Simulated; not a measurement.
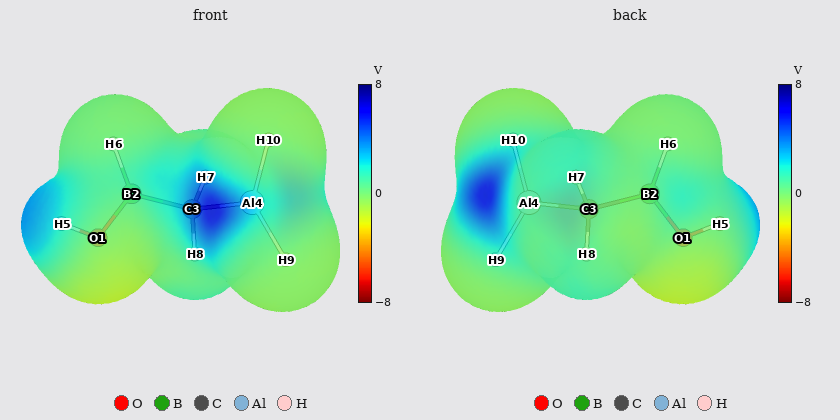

Figure. CH₆AlBO. The electrostatic potential painted on the density surface at 0.004 e/bohr³, seen from the front and from behind; red is negative and blue positive.

Geometry: PBE0-D4/def2-TZVP.

Theory: RKS PBE0-D4/def2-TZVPP.

Input file:

```
crystal:
  periodic: [false, false, false]
  atoms:
    - {symbol: O, position_ang: [-1.379676, 1.153663, -0.951350]}
    - {symbol: B, position_ang: [-0.083188, 1.003836, -0.548225]}
    - {symbol: C, position_ang: [0.542956, -0.401130, -0.539222]}
    - {symbol: Al, position_ang: [0.221572, -1.242044, 1.201983]}
    - {symbol: H, position_ang: [-1.683941, 2.061732, -0.899222]}
    - {symbol: H, position_ang: [0.515898, 1.974301, -0.155009]}
    - {symbol: H, position_ang: [1.633810, -0.351584, -0.631124]}
    - {symbol: H, position_ang: [0.116948, -1.069717, -1.292841]}
    - {symbol: H, position_ang: [-0.729490, -2.507828, 1.312515]}
    - {symbol: H, position_ang: [0.928309, -0.672327, 2.505494]}
basis:
  gaussian: {orbitals: def2-TZVPP}
hamiltonian: {xc: pbe0, dispersion: d4}
output: {orbitals: {seedname: orbitals}}
```

Run with:

```sh
dft run in.yaml --threads 2 --pin off --events-out ev --progress --plain --max-ram 4352MiB
```

**Which sites attract a positive test charge, and which a negative one?**

A positive charge is drawn to the negative regions and a negative charge to the positive ones. The most negative region (about −1.4 V) lies over O1, the most positive (about +5.9 V) over Al4. O1 is a likely acceptor of a hydrogen bond.

Timing: the PBE0-D4/def2-TZVPP single point behind this (10 atoms in its input) took 3.6 s of wall time on 2 threads of Arm Neoverse V1. The host was shared, and the program was a development build.
